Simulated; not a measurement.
## Geometry relaxation of Si3C (part 1 of 3)

System: Si3C (4 atoms in the cell).
Method: DFT, PBE, dispersion d3bj, plane waves, PAW, no spin polarisation.

The structure was made by swapping elements on the sites of another compound; it need not be a known phase.

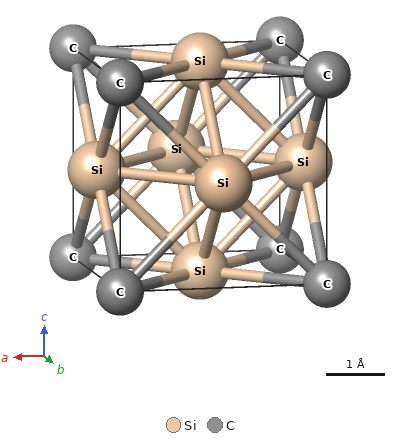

*The structure as given in the input (ball-and-stick view of the cell of the calculation, seen at an oblique angle).*

Near neighbours in the crystal (not all of them lie inside the picture): Si has 4 C at 2.62 Å and 8 Si at 2.62 Å; C has 12 Si at 2.62 Å.

Input file:
```yaml
crystal:
  lattice:
    - [3.7098142482, 0.0, 0.0]
    - [0.0, 3.7098142482, 0.0]
    - [0.0, 0.0, 3.7098142482]
  atoms:
    - { symbol: Si, position: [0.0, 0.5, 0.5] }
    - { symbol: Si, position: [0.5, 0.0, 0.5] }
    - { symbol: Si, position: [0.5, 0.5, 0.0] }
    - { symbol: C, position: [0.0, 0.0, 0.0] }
basis:
  ecutwfc: 420
kpoints:
  mp_grid: { grid: [12, 12, 12] }
hamiltonian:
  xc: pbe
  dispersion: d3bj
scf:
  occupations: { method: gaussian, width: 0.1 }
  algorithm: density_mixing
output:
  forces: true
  eigenvalues: true
  stress: true
relax:
  adjacent_minimum: "off"
  f_tol: 0.01
  max_steps: 80
  cell: { stress_tol: 0.05 }
```

Machine: 1 thread of Intel Xeon (Sapphire Rapids), 176 GiB of memory available, shared host.

Command:
```bash
dft run input.yaml --threads 1 --pin off --max-ram 2560MiB --backend cpu --events-out ev --progress --plain --runs-dir out
```

What the program printed:
```
Engine: dft, x86_64-unknown-linux-gnu
Pseudopotentials: kind: paw
Pseudopotential: Si, paw, valence charge 4, recommended cutoff 420 eV (normal), Si.paw
Pseudopotential: C, paw, valence charge 4, recommended cutoff 420 eV (normal), C.paw
Functional definition: PBE
  parameter kappa = 0.804
  parameter beta = 0.06672455060314922
  exchange = pbe_x(kappa = kappa, mu = beta*pi^2/3)
  correlation = pbe_c(beta = beta)
Crystal: 4 atoms, lattice volume = 51.057 Å³
Basis set: ecut = 420 eV, 1021 PW (Γ), exchange–correlation on 50×50×50 points (8 copies of the dense FFT grid, shifted against one another)
Bands: 12, of which v1, the nominal top of the filled ones, is band 8 counted from 1 (7 counted from 0)
Symmetry: 48 space group operations
Space group: Pm-3m (ITA 221), of the structure as read, at distance tolerance 3.7e-5 Å
k-points: 84 of 1728
Non-local potential: Si, projectors of the file, l = 0: 2, l = 1: 2, l = 2: 2
Non-local potential: C, projectors of the file, l = 0: 2, l = 1: 2, l = 2: 1
PAW form: soft (Blöchl's): semilocal exchange-correlation on the pseudo side does not see the compensation charge
PAW one-centre angular grid: Si, 110 points (default); XC on 64 Gauss nodes
PAW one-centre angular grid: C, 110 points (default); XC on 64 Gauss nodes
Initial density: superposition of atomic densities (neutral atoms: chi_scale 0, normalization atom), corrected by the library's trained network
Initial wavefunctions: pseudopotential atomic-orbital guess
Functional: x = pbe(κ = 0.804, μ = 0.2195149727645171), c = pbe(β = 0.06672455060314922)
SCF iter   1: F=—  HF=-2154.161700 eV  |F-HF|=—  |Δ(HF+E_count)|=         —  Δρ=3.01e-3  dr2=5.42e-3  ethr=1.77e-3  ⟨swp⟩=5.4  Hψ=6501  notcnv=0
preconditioner: auto → none  [metal: Δε(μ)=0.018 eV  Ē_g=8.141 eV  σ=0.100 eV  W_gap=0.10  n_scr=6 (ndim 8)  ℏωp=20.8 eV  f_vac=0.000  D(μ)=1.47/eV (n_scr^D=6)  sad-step TF]
SCF iter   2: F=—  HF=-2154.161689 eV  |F-HF|=—  |Δ(HF+E_count)|=   1.05e-5  Δρ=1.93e-3  dr2=2.52e-3  ethr=3.39e-5  ⟨swp⟩=1.0  Hψ=1689  notcnv=0
SCF iter   3: F=—  HF=-2154.161430 eV  |F-HF|=—  |Δ(HF+E_count)|=   2.59e-4  Δρ=1.80e-4  dr2=2.25e-5  ethr=1.57e-5  ⟨swp⟩=2.1  Hψ=1330  notcnv=0
SCF iter   4: F=—  HF=-2154.161445 eV  |F-HF|=—  |Δ(HF+E_count)|=   1.48e-5  Δρ=6.78e-5  dr2=8.01e-7  ethr=1.41e-7  ⟨swp⟩=2.1  Hψ=1620  notcnv=0
iter 5 did not close the SCF: its close was put off for the readings that it lacked (scf_convergence_deferred on its scf_iter line)
SCF iter   5: F=-2154.161446 eV  HF=-2154.161446 eV  |F-HF|=2.78e-8  |Δ(HF+E_count)|=   1.33e-6  Δρ=1.01e-5  dr2=5.74e-8  ethr=5.01e-9  ⟨swp⟩=2.2  Hψ=1670  notcnv=0
SCF iter   6: F=-2154.161446 eV  HF=-2154.161446 eV  |F-HF|=3.35e-10  |Δ(HF+E_count)|=   1.21e-8  Δρ=1.01e-6  dr2=6.38e-10  ethr=3.58e-10  ⟨swp⟩=2.4  Hψ=3810  notcnv=0
SCF 1 converged in 6 iterations: F = -2154.161446 eV  dr2 = 6.38e-10
  greatest PAW one-centre occupation: 0.733 electrons in one spin orbital (limit 2), on the C atom at site 3 (counted from 0), in its partial waves of l = 0
relax step   1: F+E_penalty+E_count = -2154.16144626 eV  Δ(F+E_penalty+E_count) = +0.000e0 eV  max|allowed force component| = 1.167e-30 eV/Å  Δτ_max = 0.0000 Å  P = -6.494 GPa  Ω = 51.057 Å³  (6 SCF iters, dr2 threshold 1.00e-7 eV, accepted)
Crystal: 4 atoms, lattice volume = 48.739 Å³
Basis set: ecut = 420 eV, 949 PW (Γ), exchange–correlation on 50×50×50 points (8 copies of the dense FFT grid, shifted against one another)
Initial density: handed on by an earlier stage of this run
Initial wavefunctions: those handed on with the density
iter 1 solved again at ethr=1.96e-5 eV; its pass at ethr=3.10e-3 eV (dr2=3.14e-3 eV) is discarded
SCF iter   1: F=—  HF=-2154.221611 eV  |F-HF|=—  |Δ(HF+E_count)|=         —  Δρ=2.17e-3  dr2=3.17e-3  ethr=1.96e-5  ⟨swp⟩=1.0  Hψ=7234  notcnv=0
preconditioner: auto → none  [metal: Δε(μ)=0.039 eV  Ē_g=8.409 eV  σ=0.100 eV  W_gap=0.21  n_scr=6 (ndim 8)  ℏωp=21.3 eV  f_vac=0.000  D(μ)=1.58/eV (n_scr^D=6)]
SCF iter   2: F=—  HF=-2154.220360 eV  |F-HF|=—  |Δ(HF+E_count)|=   1.25e-3  Δρ=6.96e-4  dr2=2.00e-4  ethr=1.96e-5  ⟨swp⟩=2.4  Hψ=1658  notcnv=0
SCF iter   3: F=—  HF=-2154.220291 eV  |F-HF|=—  |Δ(HF+E_count)|=   6.90e-5  Δρ=1.72e-4  dr2=9.74e-6  ethr=1.25e-6  ⟨swp⟩=2.1  Hψ=1666  notcnv=0
iter 4 did not close the SCF: its close was put off for the readings that it lacked (scf_convergence_deferred on its scf_iter line)
SCF iter   4: F=-2154.220288 eV  HF=-2154.220288 eV  |F-HF|=1.70e-8  |Δ(HF+E_count)|=   3.53e-6  Δρ=9.80e-6  dr2=2.03e-8  ethr=6.09e-8  ⟨swp⟩=2.2  Hψ=1620  notcnv=0
iter 5 did not close the SCF: its close was put off for the readings that it lacked (scf_convergence_deferred on its scf_iter line)
SCF iter   5: F=-2154.220288 eV  HF=-2154.220288 eV  |F-HF|=1.35e-10  |Δ(HF+E_count)|=   2.09e-8  Δρ=1.39e-6  dr2=3.78e-10  ethr=1.27e-10  ⟨swp⟩=2.6  Hψ=1711  notcnv=0
SCF iter   6: F=-2154.220288 eV  HF=-2154.220288 eV  |F-HF|=2.27e-12  |Δ(HF+E_count)|=  2.05e-10  Δρ=6.90e-8  dr2=1.09e-12  ethr=2.36e-12  ⟨swp⟩=1.0  Hψ=2886  notcnv=0
WARN: dispersion: an atom stands within reach of a switch of its C6 between two reference coordination numbers of its element: through that C6 alone, e_disp changes by 0.025 eV or more while the distances to its neighbours run over a stretch of 0.05 Å that contains this geometry (sites counted from 0 in the run's list of atoms or, in a supercell that it derives, in that cell's: here a list of 4) — site 3 (C): coordination number 2.772 (about 2.16 to 3.38 with every neighbour 0.05 Å farther or nearer), switch near 2.499 between the references 2.999 (weight 0.90) and 1.998 (weight 0.10), e_disp changing by some 0.03 eV. This is how the published method behaves, and the energy and the forces stay consistent. Where you compare this geometry's total energy with another's, compare their components.e_disp too, and, where the geometries are yours to choose, keep both on one side of the switch, which a site's coordination number tells: a relaxation that ends in reach of it can search the other side under relax.adjacent_minimum: search, except where no move that the cell, the constraints and the symmetry allow carries the atom there
SCF 2 converged in 6 iterations: F = -2154.220288 eV  dr2 = 1.09e-12
  greatest PAW one-centre occupation: 0.730 electrons in one spin orbital (limit 2), on the C atom at site 3 (counted from 0), in its partial waves of l = 0
relax step   2: F+E_penalty+E_count = -2154.22028795 eV  Δ(F+E_penalty+E_count) = -5.884e-2 eV  max|allowed force component| = 3.616e-31 eV/Å  Δτ_max = 0.0000 Å  P = -2.299 GPa  Ω = 48.739 Å³  energy of the carried Pulay correction = +1.734e-3 eV  (6 SCF iters, dr2 threshold 4.00e-7 eV, accepted)
Crystal: 4 atoms, lattice volume = 47.556 Å³
Basis set: ecut = 420 eV, 925 PW (Γ), exchange–correlation on 50×50×50 points (8 copies of the dense FFT grid, shifted against one another)
iter 1 solved again at ethr=5.78e-6 eV; its pass at ethr=3.10e-3 eV (dr2=9.25e-4 eV) is discarded
SCF iter   1: F=—  HF=-2154.230584 eV  |F-HF|=—  |Δ(HF+E_count)|=         —  Δρ=1.22e-3  dr2=9.54e-4  ethr=5.78e-6  ⟨swp⟩=2.4  Hψ=7109  notcnv=0
preconditioner: auto → none  [metal: Δε(μ)=0.023 eV  Ē_g=8.554 eV  σ=0.100 eV  W_gap=0.13  n_scr=6 (ndim 8)  ℏωp=21.5 eV  f_vac=0.000  D(μ)=1.69/eV (n_scr^D=18)]
SCF iter   2: F=—  HF=-2154.230203 eV  |F-HF|=—  |Δ(HF+E_count)|=   3.82e-4  Δρ=3.93e-4  dr2=6.12e-5  ethr=5.78e-6  ⟨swp⟩=2.4  Hψ=1649  notcnv=0
SCF iter   3: F=—  HF=-2154.230186 eV  |F-HF|=—  |Δ(HF+E_count)|=   1.65e-5  Δρ=9.58e-5  dr2=2.87e-6  ethr=3.82e-7  ⟨swp⟩=2.2  Hψ=1666  notcnv=0
iter 4 did not close the SCF: its close was put off for the readings that it lacked (scf_convergence_deferred on its scf_iter line)
SCF iter   4: F=-2154.230185 eV  HF=-2154.230185 eV  |F-HF|=5.46e-9  |Δ(HF+E_count)|=   1.14e-6  Δρ=5.65e-6  dr2=6.57e-9  ethr=1.79e-8  ⟨swp⟩=2.2  Hψ=1609  notcnv=0
iter 5 did not close the SCF: its close was put off for the readings that it lacked (scf_convergence_deferred on its scf_iter line)
SCF iter   5: F=-2154.230185 eV  HF=-2154.230185 eV  |F-HF|=5.55e-11  |Δ(HF+E_count)|=   6.52e-9  Δρ=8.49e-7  dr2=1.40e-10  ethr=4.11e-11  ⟨swp⟩=2.6  Hψ=1705  notcnv=0
SCF iter   6: F=-2154.230185 eV  HF=-2154.230185 eV  |F-HF|=9.09e-13  |Δ(HF+E_count)|=  7.96e-11  Δρ=4.86e-8  dr2=6.15e-13  ethr=1.00e-12  ⟨swp⟩=1.0  Hψ=2832  notcnv=0
WARN: dispersion: an atom stands within reach of a switch of its C6 between two reference coordination numbers of its element: through that C6 alone, e_disp changes by 0.025 eV or more while the distances to its neighbours run over a stretch of 0.05 Å that contains this geometry (sites counted from 0 in the run's list of atoms or, in a supercell that it derives, in that cell's: here a list of 4) — site 3 (C): coordination number 3.040 (about 2.38 to 3.70 with every neighbour 0.05 Å farther or nearer), switch near 3.492 between the references 2.999 (weight 0.96) and 3.984 (weight 0.03), e_disp changing by some 0.06 eV. This is how the published method behaves, and the energy and the forces stay consistent. Where you compare this geometry's total energy with another's, compare their components.e_disp too, and, where the geometries are yours to choose, keep both on one side of the switch, which a site's coordination number tells: a relaxation that ends in reach of it can search the other side under relax.adjacent_minimum: search, except where no move that the cell, the constraints and the symmetry allow carries the atom there
SCF 3 converged in 6 iterations: F = -2154.230185 eV  dr2 = 6.15e-13
  greatest PAW one-centre occupation: 0.729 electrons in one spin orbital (limit 2), on the C atom at site 3 (counted from 0), in its partial waves of l = 0
relax step   3: F+E_penalty+E_count = -2154.23018496 eV  Δ(F+E_penalty+E_count) = -9.897e-3 eV  max|allowed force component| = 1.767e-31 eV/Å  Δτ_max = 0.0000 Å  P = +0.259 GPa  Ω = 47.556 Å³  energy of the carried Pulay correction = +2.651e-3 eV  (6 SCF iters, dr2 threshold 4.00e-7 eV, accepted)
Crystal: 4 atoms, lattice volume = 47.669 Å³
iter 1 solved again at ethr=5.74e-8 eV; its pass at ethr=3.10e-3 eV (dr2=9.19e-6 eV) is discarded
SCF iter   1: F=—  HF=-2154.230143 eV  |F-HF|=—  |Δ(HF+E_count)|=         —  Δρ=1.22e-4  dr2=9.51e-6  ethr=5.74e-8  ⟨swp⟩=2.6  Hψ=6944  notcnv=0
preconditioner: auto → none  [metal: Δε(μ)=0.035 eV  Ē_g=8.539 eV  σ=0.100 eV  W_gap=0.19  n_scr=6 (ndim 8)  ℏωp=21.5 eV  f_vac=0.000  D(μ)=1.68/eV (n_scr^D=18)]
SCF iter   2: F=—  HF=-2154.230151 eV  |F-HF|=—  |Δ(HF+E_count)|=   7.53e-6  Δρ=3.99e-5  dr2=6.41e-7  ethr=5.74e-8  ⟨swp⟩=2.3  Hψ=1637  notcnv=0
iter 3 did not close the SCF: its close was put off for the readings that it lacked (scf_convergence_deferred on its scf_iter line)
SCF iter   3: F=-2154.230151 eV  HF=-2154.230151 eV  |F-HF|=1.29e-8  |Δ(HF+E_count)|=   2.85e-7  Δρ=9.47e-6  dr2=2.86e-8  ethr=4.00e-9  ⟨swp⟩=2.1  Hψ=1664  notcnv=0
iter 4 did not close the SCF: its close was put off for the readings that it lacked (scf_convergence_deferred on its scf_iter line)
SCF iter   4: F=-2154.230151 eV  HF=-2154.230151 eV  |F-HF|=5.91e-11  |Δ(HF+E_count)|=   1.08e-8  Δρ=6.29e-7  dr2=8.90e-11  ethr=1.78e-10  ⟨swp⟩=2.2  Hψ=1617  notcnv=0
iter 5 did not close the SCF: its close was put off for the readings that it lacked (scf_convergence_deferred on its scf_iter line)
SCF iter   5: F=-2154.230151 eV  HF=-2154.230151 eV  |F-HF|=9.09e-13  |Δ(HF+E_count)|=  7.19e-11  Δρ=9.61e-8  dr2=1.80e-12  ethr=1.00e-12  ⟨swp⟩=2.2  Hψ=1694  notcnv=0
SCF iter   6: F=-2154.230151 eV  HF=-2154.230151 eV  |F-HF|=0.00e0  |Δ(HF+E_count)|=  9.09e-13  Δρ=6.50e-9  dr2=1.24e-14  ethr=1.00e-12  ⟨swp⟩=1.0  Hψ=2352  notcnv=0
WARN: dispersion: an atom stands within reach of a switch of its C6 between two reference coordination numbers of its element: through that C6 alone, e_disp changes by 0.025 eV or more while the distances to its neighbours run over a stretch of 0.05 Å that contains this geometry (sites counted from 0 in the run's list of atoms or, in a supercell that it derives, in that cell's: here a list of 4) — site 3 (C): coordination number 3.013 (about 2.36 to 3.67 with every neighbour 0.05 Å farther or nearer), switch near 3.492 between the references 2.999 (weight 0.96) and 3.984 (weight 0.02), e_disp changing by some 0.06 eV. This is how the published method behaves, and the energy and the forces stay consistent. Where you compare this geometry's total energy with another's, compare their components.e_disp too, and, where the geometries are yours to choose, keep both on one side of the switch, which a site's coordination number tells: a relaxation that ends in reach of it can search the other side under relax.adjacent_minimum: search, except where no move that the cell, the constraints and the symmetry allow carries the atom there
SCF 4 converged in 6 iterations: F = -2154.230151 eV  dr2 = 1.24e-14
relax step   4: F+E_penalty+E_count = -2154.23015059 eV  Δ(F+E_penalty+E_count) = +3.437e-5 eV  max|allowed force component| = 2.383e-31 eV/Å  Δτ_max = 0.0000 Å  P = -0.100 GPa  Ω = 47.669 Å³  energy of the carried Pulay correction = +2.562e-3 eV  (6 SCF iters, dr2 threshold 1.68e-7 eV, accepted)
Crystal: 4 atoms, lattice volume = 47.636 Å³
iter 1 solved again at ethr=4.76e-9 eV; its pass at ethr=3.10e-3 eV (dr2=7.62e-7 eV) is discarded
SCF iter   1: F=—  HF=-2154.230175 eV  |F-HF|=—  |Δ(HF+E_count)|=         —  Δρ=3.54e-5  dr2=7.89e-7  ethr=4.76e-9  ⟨swp⟩=2.6  Hψ=6925  notcnv=0
preconditioner: auto → none  [metal: Δε(μ)=0.032 eV  Ē_g=8.543 eV  σ=0.100 eV  W_gap=0.18  n_scr=6 (ndim 8)  ℏωp=21.5 eV  f_vac=0.000  D(μ)=1.68/eV (n_scr^D=18)]
SCF iter   2: F=—  HF=-2154.230186 eV  |F-HF|=—  |Δ(HF+E_count)|=   1.08e-5  Δρ=1.11e-5  dr2=4.76e-8  ethr=4.76e-9  ⟨swp⟩=2.2  Hψ=1606  notcnv=0
iter 3 did not close the SCF: its close was put off for the readings that it lacked (scf_convergence_deferred on its scf_iter line)
SCF iter   3: F=-2154.230186 eV  HF=-2154.230186 eV  |F-HF|=1.18e-9  |Δ(HF+E_count)|=   2.16e-8  Δρ=2.84e-6  dr2=2.55e-9  ethr=2.97e-10  ⟨swp⟩=2.0  Hψ=1653  notcnv=0
iter 4 did not close the SCF: its close was put off for the readings that it lacked (scf_convergence_deferred on its scf_iter line)
SCF iter   4: F=-2154.230186 eV  HF=-2154.230186 eV  |F-HF|=3.18e-12  |Δ(HF+E_count)|=   1.05e-9  Δρ=1.61e-7  dr2=6.65e-12  ethr=1.59e-11  ⟨swp⟩=2.2  Hψ=1620  notcnv=0
iter 5 did not close the SCF: its close was put off for the readings that it lacked (scf_convergence_deferred on its scf_iter line)
SCF iter   5: F=-2154.230186 eV  HF=-2154.230186 eV  |F-HF|=4.55e-13  |Δ(HF+E_count)|=  5.91e-12  Δρ=2.45e-8  dr2=2.78e-13  ethr=1.00e-12  ⟨swp⟩=1.0  Hψ=1008  notcnv=0
iter 6 did not close the SCF: its close was put off for the readings that it lacked (scf_convergence_deferred on its scf_iter line)
SCF iter   6: F=-2154.230186 eV  HF=-2154.230186 eV  |F-HF|=0.00e0  |Δ(HF+E_count)|=  4.55e-13  Δρ=4.94e-9  dr2=4.90e-15  ethr=1.00e-12  ⟨swp⟩=1.0  Hψ=1008  notcnv=0
SCF iter   7: F=-2154.230186 eV  HF=-2154.230186 eV  |F-HF|=1.36e-12  |Δ(HF+E_count)|=  1.82e-12  Δρ=4.95e-10  dr2=1.14e-16  ethr=1.00e-12  ⟨swp⟩=1.0  Hψ=2352  notcnv=0
WARN: dispersion: an atom stands within reach of a switch of its C6 between two reference coordination numbers of its element: through that C6 alone, e_disp changes by 0.025 eV or more while the distances to its neighbours run over a stretch of 0.05 Å that contains this geometry (sites counted from 0 in the run's list of atoms or, in a supercell that it derives, in that cell's: here a list of 4) — site 3 (C): coordination number 3.021 (about 2.37 to 3.68 with every neighbour 0.05 Å farther or nearer), switch near 3.492 between the references 2.999 (weight 0.96) and 3.984 (weight 0.02), e_disp changing by some 0.06 eV. This is how the published method behaves, and the energy and the forces stay consistent. Where you compare this geometry's total energy with another's, compare their components.e_disp too, and, where the geometries are yours to choose, keep both on one side of the switch, which a site's coordination number tells: a relaxation that ends in reach of it can search the other side under relax.adjacent_minimum: search, except where no move that the cell, the constraints and the symmetry allow carries the atom there
SCF 5 converged in 7 iterations: F = -2154.230186 eV  dr2 = 1.14e-16
relax step   5: F+E_penalty+E_count = -2154.23018598 eV  Δ(F+E_penalty+E_count) = -3.539e-5 eV  max|allowed force component| = 2.301e-31 eV/Å  Δτ_max = 0.0000 Å  P = -0.001 GPa  Ω = 47.636 Å³  energy of the carried Pulay correction = +2.588e-3 eV  (7 SCF iters, accepted)
Initial wavefunctions: pseudopotential atomic-orbital guess (no wavefunctions were taken with the density)
iter 1 solved again at ethr=3.21e-8 eV; its pass at ethr=3.10e-3 eV (dr2=5.13e-6 eV) is discarded
```

Run time: the run behind this (4 atoms in its input) needed 30 s of wall time on one thread of Intel Xeon Platinum 8488C (Sapphire Rapids). The machine was shared, and the program was a development build.
